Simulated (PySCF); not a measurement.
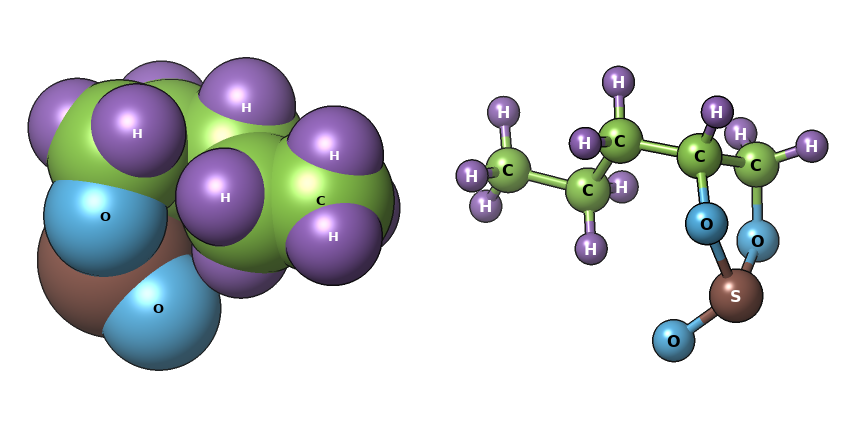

The same structure drawn twice, from different directions.

**Which formula does it have?**

C5H10O3S, 19 atoms: 5 carbon, 10 hydrogen, 3 oxygen and 1 sulfur.

**How many bonds of each kind are drawn?**

10 C–H, 4 C–C, 3 O–S, 2 C–O.

**Give a SMILES string for it.**

CCC[C@@H]1CO[S@](=O)O1

**Which point group does it belong to?**

C1.

The parts below concern this one geometry. Atoms keep their numbers from picture to picture. The geometry was computed by an optimisation with PBE0-D3(BJ)/def2-SVP. No frequency run is at hand to confirm it as a minimum.

**Dipole moment**

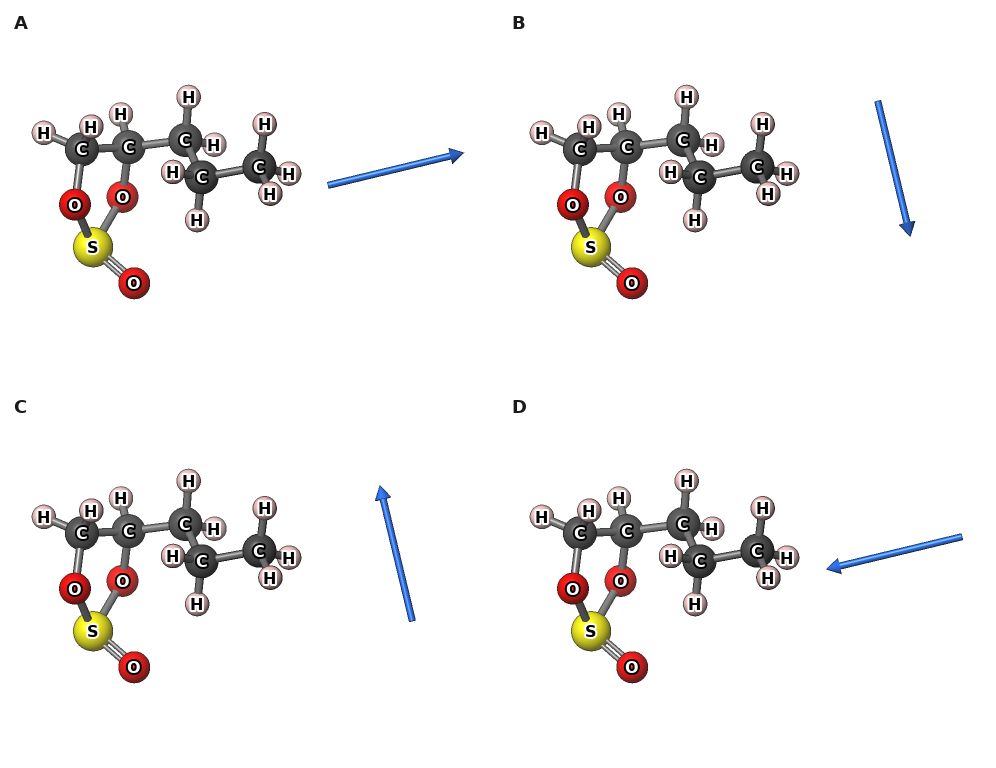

The same molecule four times, each with an arrow. No frequency run is at hand to confirm it as a minimum. Method: PBE0/pcSseg-1 in acetone (IEF-PCM) (PySCF 2.14.0).

**Which arrow points along the dipole moment, from the negative to the positive end?**

C. The dipole moment is 5.20 D.

**Bond orders**

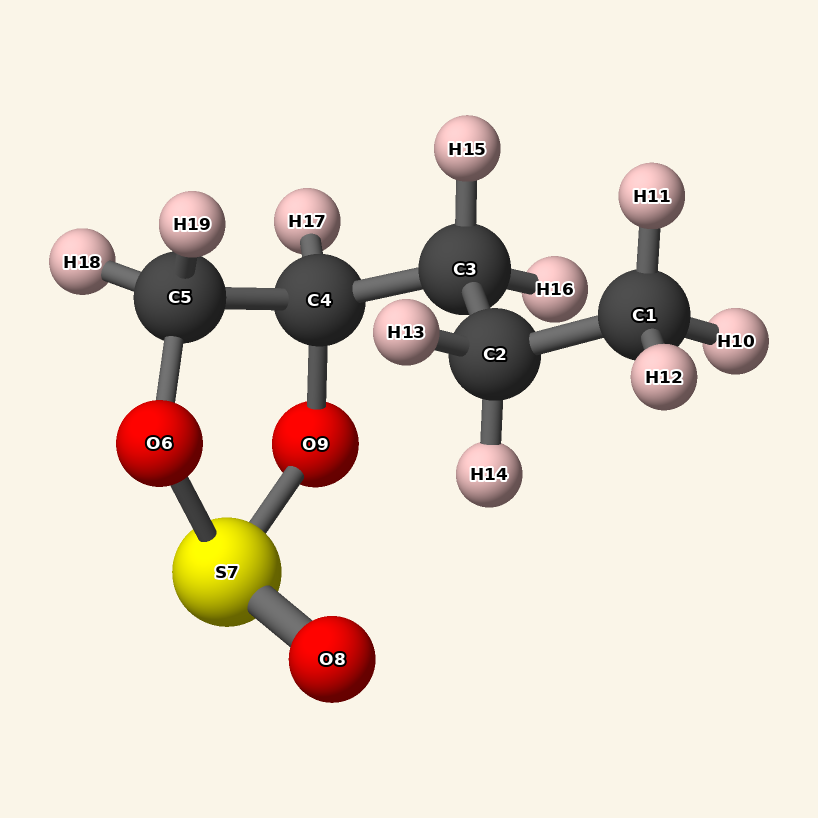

The thickness of each stick grows with its Mayer bond order. No frequency run is at hand to confirm it as a minimum. Method: PBE0/pcSseg-1 in acetone (IEF-PCM) (PySCF 2.14.0).

**Which bond between heavy atoms has the highest Mayer bond order?**

S7–O8, 1.76, at a length of 1.457 Å.

List the Mayer bond orders of C1–C2, C2–C3, C3–C4, C4–C5, C4–O9, C5–O6, O6–S7, S7–O8, S7–O9 (bonds between heavy atoms, one of each equivalent set).

```csv
bond,Mayer order,length (Å)
C1–C2,1.07,1.520
C2–C3,1.01,1.522
C3–C4,1.03,1.520
C4–C5,1.00,1.530
C4–O9,0.82,1.431
C5–O6,0.84,1.412
O6–S7,0.87,1.677
S7–O8,1.76,1.457
S7–O9,0.90,1.666
```

**Quadrupole coupling**

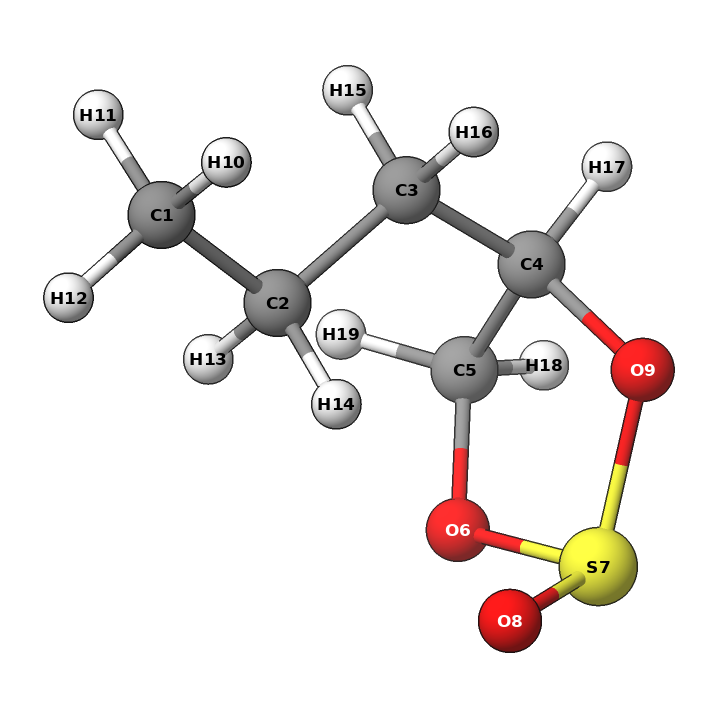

No frequency run is at hand to confirm it as a minimum. Electric field gradients from the ground-state density, PBE0/pcSseg-1 in acetone (IEF-PCM) (PySCF 2.14.0), non-relativistic apart from any core potentials.

Give the largest field-gradient component, the quadrupole coupling constant and the asymmetry for 17O at O6 (Q = −25.6 mb), 33S at S7 (Q = −67.81 mb), 17O at O8 (Q = −25.6 mb), 17O at O9 (Q = −25.6 mb), 2H at H10 (Q = 2.86 mb), 2H at H11 (Q = 2.86 mb), 2H at H12 (Q = 2.86 mb), 2H at H13 (Q = 2.86 mb).

```csv
atom,V_zz (a.u.),e²qQ/h (MHz),η
O6,1.862,−11.20,0.95
S7,−2.478,39.5,0.43
O8,1.173,−7.06,0.86
O9,1.832,−11.02,0.87
H10,0.290,0.195,0.02
H11,0.288,0.194,0.03
H12,0.294,0.198,0.02
H13,0.283,0.190,0.05
```

Wall times with 19 atoms in the input: PBE0/pcSseg-1 NMR shielding, 58 s; PBE0-D3(BJ)/def2-SVP geometry optimisation, 3.3 min. They ran on one thread (processor not recorded). This isn't a like-for-like benchmark.
